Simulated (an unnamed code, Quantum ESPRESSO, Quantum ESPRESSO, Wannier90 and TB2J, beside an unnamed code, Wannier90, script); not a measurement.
# TB2J couplings of free-standing triangular Cr monolayer, spacing 2.432 A against the force theorem without a model

Aim: the exchange couplings of free-standing triangular Cr monolayer, spacing 2.432 A from a Wannier model by TB2J, checked against a sum over the plane-wave states themselves.

Method: PBE, plane waves, collinear spins, in Quantum ESPRESSO, Wannier90 and TB2J, beside the unnamed code.

### 1. Starting point

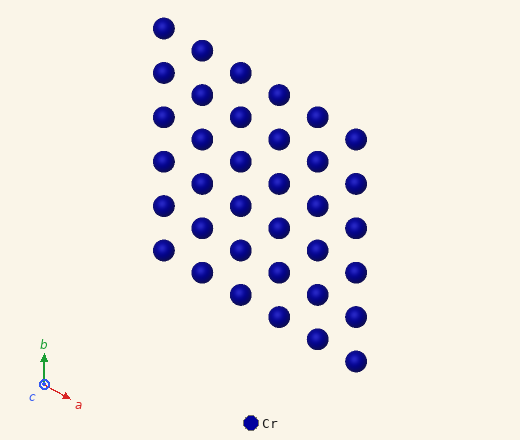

Start, viewed from above; chromium blue. 5×5×1 cells are drawn. Some periodic images of atoms are drawn too.

The cell holds 1 atom: 1 Cr. Cell: a = 2.432 Å, b = 2.432 Å, c = 14.000 Å, α = 90.0°, β = 90.0°, γ = 120.0°. model lattice. Vacuum lies along c.

 

### 2. Self-consistent run

Isotropic couplings come from the two spin channels of a collinear state, so this run has no spin–orbit coupling. It also sets the energy scale for the windows.

Starting order: parallel moments.

File scf.in:

```
&control
  calculation = 'scf', prefix = 'w', outdir = './tmp', pseudo_dir = './pseudo'
/
&system
  ibrav = 0, nat = 1, ntyp = 1
  ecutwfc = 80
  occupations = 'smearing', smearing = 'fd', degauss = 0.003675
  nbnd = 16
  nspin = 2
  starting_magnetization(1) = 0.268
/
&electrons
  conv_thr = 1e-09, mixing_beta = 0.4, mixing_mode = 'plain', electron_maxstep = 100
/
CELL_PARAMETERS angstrom
 2.43200000 0.00000000 0.00000000
 -1.21600000 2.10617400 0.00000000
 0.00000000 0.00000000 14.00000000
ATOMIC_SPECIES
 Cr 1.0 Cr.upf
ATOMIC_POSITIONS crystal
 Cr 0.00000000 0.00000000 0.50000000
K_POINTS automatic
 10 10 1 0 0 0
```

On the command line:

```bash
> OMP_NUM_THREADS=1 mpirun -n 4 pw.x -nk 4 -in scf.in > scf.out
```

Output:

```text
[excerpt: banner, timings and solver notes left out]
Program PWSCF v.7.5 starts
     bravais-lattice index     =            0
     lattice parameter (alat)  =       4.5958  a.u.
     unit-cell volume          =     483.9299 (a.u.)^3
     number of atoms/cell      =            1
     number of atomic types    =            1
     number of electrons       =        14.00
     number of Kohn-Sham states=           16
     kinetic-energy cutoff     =      80.0000  Ry
     charge density cutoff     =     320.0000  Ry
     scf convergence threshold =      1.0E-09
     mixing beta               =       0.4000
     number of iterations used =            8  plain     mixing
     Exchange-correlation= PBE
                           (   1   4   3   4   0   0   0)
     celldm(1)=   4.595814  celldm(2)=   0.000000  celldm(3)=   0.000000
     celldm(4)=   0.000000  celldm(5)=   0.000000  celldm(6)=   0.000000
     crystal axes: (cart. coord. in units of alat)
               a(1) = (   1.000000   0.000000   0.000000 )
               a(2) = (  -0.500000   0.866025   0.000000 )
               a(3) = (   0.000000   0.000000   5.756579 )
     reciprocal axes: (cart. coord. in units 2 pi/alat)
               b(1) = (  1.000000  0.577350 -0.000000 )
               b(2) = (  0.000000  1.154700  0.000000 )
               b(3) = (  0.000000 -0.000000  0.173714 )
     PseudoPot. # 1 for Cr read from file:
     ./pseudo/Cr.upf
     Pseudo is Norm-conserving + core correction, Zval = 14.0
     Generated using ONCVPSP code by D. R. Hamann
     atomic species   valence    mass     pseudopotential
     Cr               14.00     1.00000     Cr( 1.00)
     Starting magnetic structure
     atomic species   magnetization
     Cr              0.268
     24 Sym. Ops., with inversion, found
   Cartesian axes
     site n.     atom                  positions (alat units)
         1        Cr     tau(   1) = (   0.0000000   0.0000000   2.8782895  )
     number of k points=    14  Fermi-Dirac smearing, width (Ry)=  0.0037
                       cart. coord. in units 2pi/alat
        k(    1) = (   0.0000000   0.0000000   0.0000000), wk =   0.0100000
        k(    2) = (   0.0000000   0.1154700   0.0000000), wk =   0.0600000
        k(    3) = (   0.0000000   0.2309401   0.0000000), wk =   0.0600000
        k(    4) = (   0.0000000   0.3464101   0.0000000), wk =   0.0600000
        k(    5) = (   0.0000000   0.4618802   0.0000000), wk =   0.0600000
        k(    6) = (   0.0000000  -0.5773502   0.0000000), wk =   0.0300000
[... cut ...]
   -72.3188 -43.7819 -43.6677 -43.2781  -3.6637  -2.0766  -1.8945  -0.9254
     0.4427   0.9577   3.3454   5.8849   7.0945   7.4832  10.5469  11.0343
          k = 0.1000 0.4041 0.0000 (  5847 PWs)   bands (ev):
   -72.2601 -43.9323 -43.7371 -43.3623  -3.5116  -2.5372  -0.7423  -0.2449
     0.1710   2.2819   5.2149   7.8086   9.1412   9.3631  12.3314  12.5790
          k = 0.1000 0.5196 0.0000 (  5812 PWs)   bands (ev):
   -72.2236 -44.0935 -43.7093 -43.4141  -3.7786  -2.7860   0.0018   0.1928
     0.6843   3.7295   7.4949   8.9634  10.6743  11.0117  12.0407  12.1072
          k = 0.2000 0.3464 0.0000 (  5857 PWs)   bands (ev):
   -72.2664 -43.8519 -43.7419 -43.4088  -2.4134  -2.3554  -2.3543  -0.3397
    -0.0343   2.4360   4.9831   7.5150   8.8281   9.0841  12.3115  12.5125
          k = 0.2000 0.4619 0.0000 (  5848 PWs)   bands (ev):
   -72.2237 -43.9801 -43.7094 -43.5339  -2.8382  -2.4588  -1.0470  -0.5140
     0.1695   4.3066   7.1772   9.7221  10.9659  11.1719  11.6880  13.5845
          k = 0.2000 0.5774 0.0000 (  5842 PWs)   bands (ev):
   -72.2073 -44.0248 -43.6970 -43.5856  -3.0016  -2.4637  -0.7254  -0.4211
     0.3175   5.8682   8.7298   9.2770  10.9004  12.5894  13.1031  13.6302
          k = 0.3000 0.5196 0.0000 (  5836 PWs)   bands (ev):
   -72.2011 -43.9232 -43.7276 -43.6923  -2.1477  -2.0858  -1.3774  -1.2784
     0.3455   6.7905   9.6875   9.8763  10.7544  12.6678  12.8784  13.1758
     the Fermi energy is    -1.0604 ev
!    total energy              =    -177.82913796 Ry
     estimated scf accuracy    <          9.1E-10 Ry
     smearing contrib. (-TS)   =      -0.00153187 Ry
     internal energy E=F+TS    =    -177.82760610 Ry
     The total energy is F=E-TS. E is the sum of the following terms:
     one-electron contribution =    -532.99246388 Ry
     hartree contribution      =     264.22030954 Ry
     xc contribution           =     -26.22647430 Ry
     ewald contribution        =     117.17102255 Ry
     total magnetization       =     0.57 Bohr mag/cell
     absolute magnetization    =     0.57 Bohr mag/cell
     convergence has been achieved in  75 iterations
     XML data file, charge density, pseudopotentials, collected wavefunctions
     Called by init_run:
     Called by electrons:
     Called by c_bands:
     Called by *egterg:
     Called by h_psi:
                                        0.00s GPU  (    1549 calls)
     General routines
     Parallel routines
=------------------------------------------------------------------------------=
   JOB DONE.
=------------------------------------------------------------------------------=
=------------------------------------------------------------------------------=
   JOB DONE.
=------------------------------------------------------------------------------=
```

Elapsed: 59 s, on 4 MPI ranks of Intel Xeon Platinum 8488C (Sapphire Rapids), shared host; 3.9 min of CPU time.

Read from the output:

```
Fermi energy           : -1.060 eV
magnetization          : 0.57 μB
absolute magnetization : 0.57 μB
```

Spin moment in the sphere by atom:

```
atom  spin moment in the sphere (μB)
 Cr1                           0.444
```

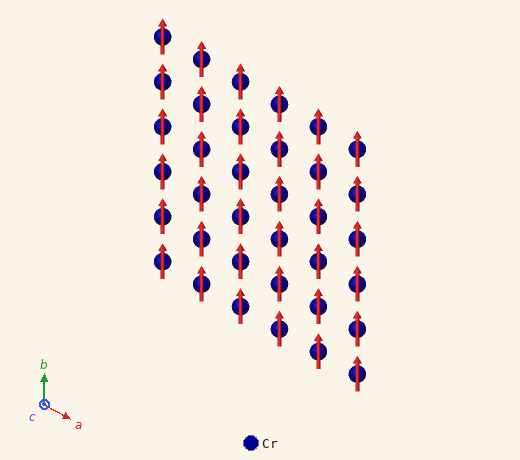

Spin moment in the sphere as arrows, the longest 0.444 μB. Up and down stand for the sign. Arrows give size and sign along the axis of quantisation, drawn up and down the page. 5×5×1 cells are drawn. Some periodic images of atoms are drawn too.

The largest moment ends at 0.44 μB, far under the largest typed one.

### 3. States on the Wannier mesh

This interface needs every point of a uniform mesh, without symmetry, and many empty states for the outer window.

File nscf.in:

```
&control
  calculation = 'nscf', prefix = 'w', outdir = './tmp', pseudo_dir = './pseudo', verbosity = 'low'
/
&system
  ibrav = 0, nat = 1, ntyp = 1
  ecutwfc = 80
  occupations = 'smearing', smearing = 'fd', degauss = 0.003675
  nbnd = 45
  nspin = 2
  starting_magnetization(1) = 0.268
  nosym = .true., noinv = .true.
/
&electrons
  conv_thr = 1e-09, mixing_beta = 0.4, mixing_mode = 'plain', electron_maxstep = 100, diago_full_acc = .true.
/
CELL_PARAMETERS angstrom
 2.43200000 0.00000000 0.00000000
 -1.21600000 2.10617400 0.00000000
 0.00000000 0.00000000 14.00000000
ATOMIC_SPECIES
 Cr 1.0 Cr.upf
ATOMIC_POSITIONS crystal
 Cr 0.00000000 0.00000000 0.50000000
K_POINTS crystal
36
 0.0000000000 0.0000000000 0.0000000000 0.02777778
 0.0000000000 0.1666666667 0.0000000000 0.02777778
 0.0000000000 0.3333333333 0.0000000000 0.02777778
 ... (the rest of the uniform mesh)
```

On the command line:

```bash
> OMP_NUM_THREADS=1 mpirun -n 4 pw.x -nk 4 -in nscf.in > nscf.out
```

Output:

```text
[excerpt: banner, timings and solver notes left out]
[banner, memory and clock lines left out]
     bravais-lattice index     =            0
     lattice parameter (alat)  =       4.5958  a.u.
     unit-cell volume          =     483.9299 (a.u.)^3
     number of atoms/cell      =            1
     number of atomic types    =            1
     number of electrons       =        14.00
     number of Kohn-Sham states=           45
     kinetic-energy cutoff     =      80.0000  Ry
     charge density cutoff     =     320.0000  Ry
[...]
0.2806   1.4078   3.7977   6.3195   7.5640   7.9100  11.0274  11.4343
    16.1465  16.5050  16.5326  17.9089  18.7754  20.0583  22.7478  22.8716
    23.0113  23.5708  24.1167  24.5181  24.5267  25.1312  27.3577  27.4675
    28.0948  28.2785  30.5215  30.6951  31.0588  32.1575  32.5606  33.3067
    33.3170  34.5010  35.9982  36.2772  38.9836
     the Fermi energy is    -0.8944 ev
     (compare with:    -1.0604 eV, computed in scf)
     XML data file, pseudopotentials, collected wavefunctions
                                        0.00s GPU  (     737 calls)
                                        0.00s GPU  (     737 calls)
```

Wall time 45 s (4 MPI ranks); 3 min of CPU time.

### 4. The interface to Wannier90, spin up

Overlaps and projections are written for Wannier90; the same call with spin_component = 'down' serves the other channel.

File pw2wan.in:

```
&inputpp
  outdir = './tmp', prefix = 'w', seedname = 'w_up'
  write_mmn = .true., write_amn = .true., spin_component = 'up'
/
```

On the command line:

```bash
> OMP_NUM_THREADS=1 mpirun -n 4 pw2wannier90.x -in pw2wan.in > pw2wannier90_up.out
```

Output:

```text
[excerpt: banner, timings and solver notes left out]
[banner, memory and clock lines left out]
     Reading nscf_save data
     ./tmp/w.save/
     IMPORTANT: XC functional enforced from input :
     Exchange-correlation= PBE
                           (   1   4   3   4   0   0   0)
     Any further DFT definition will be discarded
     Please, verify this is what you really want
     Reading collected, re-writing distributed wavefunctions
      Spin CASE ( up )
  Wannier mode is: standalone
  -----------------
  *** Reading nnkp
  -----------------
[...]
0.000000    0.000000    2.878289  1  2  1    1.000000
[... cut ...]
  Reading data about k-point neighbours
  All neighbours are found
  Opening pp-files
  *** Compute  A projections
  Number of local k points =       72
      71      72
  AMN calculated
  ---------------
  *** Compute  M
  ---------------
  Number of local k points =       72
      71      72
  MMN calculated
  *** Orbital terms are not computed
  *** SHC terms are not computed
  ----------------
  *** Write bands
  ----------------
  *** Plot info is not printed
  *** Parity info is not printed
  ------------
  *** Stop pp
  ------------
     Internal routines:
     Internal routines:
```

It took 9.1 s on 4 MPI ranks.

### 5. Wannier90, spin up

Wannier90 first disentangles the subspace, then fixes the gauge.

File w_up.win:

```
num_wann = 9
num_bands = 41
exclude_bands = 1-4
dis_win_max = 34.31
dis_froz_max = 1.94
dis_num_iter = 200
dis_conv_tol = 1e-7
dis_mix_ratio = 0.8
num_iter = 100
conv_tol = 1e-6
conv_window = 4
num_print_cycles = 50
guiding_centres = true
write_hr = true
write_xyz = true
begin projections
f=0.000000,0.000000,0.500000:s;p;d
end projections
begin unit_cell_cart
ang
 2.43200000 0.00000000 0.00000000
 -1.21600000 2.10617400 0.00000000
 0.00000000 0.00000000 14.00000000
end unit_cell_cart
begin atoms_frac
Cr 0.00000000 0.00000000 0.50000000
end atoms_frac
mp_grid = 6 6 1
begin kpoints
 0.0000000000 0.0000000000 0.0000000000
 0.0000000000 0.1666666667 0.0000000000
 0.0000000000 0.3333333333 0.0000000000
 ... (the rest of the uniform mesh)
end kpoints
```

On the command line:

```bash
> OMP_NUM_THREADS=1 mpirun -n 4 wannier90.x w_up > wannier90_up.out
```

Output:

```text
[excerpt: banners, tables of k-points and intermediate centres left out]
                                    SYSTEM
                                    ------
                              Lattice Vectors (Ang)
                    a_1     2.432000   0.000000   0.000000
                    a_2    -1.216000   2.106174   0.000000
                    a_3     0.000000   0.000000  14.000000
                   Unit Cell Volume:      71.71101  (Ang^3)
                        Reciprocal-Space Vectors (Ang^-1)
                    b_1     2.583547   1.491611  -0.000000
[...]
 All done: wannier90 exiting
```

This step gave:

- gauge-invariant spread: 7.081 Å²
- diagonal spread: 1.32e-6 Å²
- off-diagonal spread: 2.610 Å²
- total spread: 9.692 Å²

Interpolated by postw90 (geninterp) along a path through the zone, the model misses the run's bands near the Fermi energy by 17 meV r.m.s. (73 meV at most).

### 6. Subspace and localisation, spin down

w_dn.win is the same file as w_up.win; the overlaps are those of the other spin channel.

On the command line:

```bash
> OMP_NUM_THREADS=1 mpirun -n 4 wannier90.x w_dn > wannier90_dn.out
```

Output:

```text
[excerpt: banners, tables of k-points and intermediate centres left out]
                                    SYSTEM
                                    ------
                              Lattice Vectors (Ang)
                    a_1     2.432000   0.000000   0.000000
                    a_2    -1.216000   2.106174   0.000000
                    a_3     0.000000   0.000000  14.000000
                   Unit Cell Volume:      71.71101  (Ang^3)
                        Reciprocal-Space Vectors (Ang^-1)
                    b_1     2.583547   1.491611  -0.000000
[...]
 All done: wannier90 exiting
```

Numbers from this step:

```yaml
gauge_invariant_spread: 7.326 Å²
diagonal_spread: 0.06409 Å²
off_diagonal_spread: 2.384 Å²
total_spread: 9.774 Å²
```

Interpolated by postw90 (geninterp) along a path through the zone, the model misses the run's bands near the Fermi energy by 26 meV r.m.s. (104 meV at most).

(Continued in part 2 of 2.)

[Logs and program files are shortened in this print: banners, set-up blocks, solver, clock and traceback lines can be left out without a mark of their own.]

[Logs are printed without paths, hosts, clocks, repeated set-up lines and the standing remarks that a program may print on its own settings, such as how far it seeks lower states.]

[Hosts, paths, dates, database ids (printed as entryN), source tags and the programs' standing remarks are cut or masked in the printed files.]

[Where a cell is said to come from a database of computed structures, the database is the Materials Project.]

[Lattice constants of own cells that a recipe calls measured were typed without a cited source.]
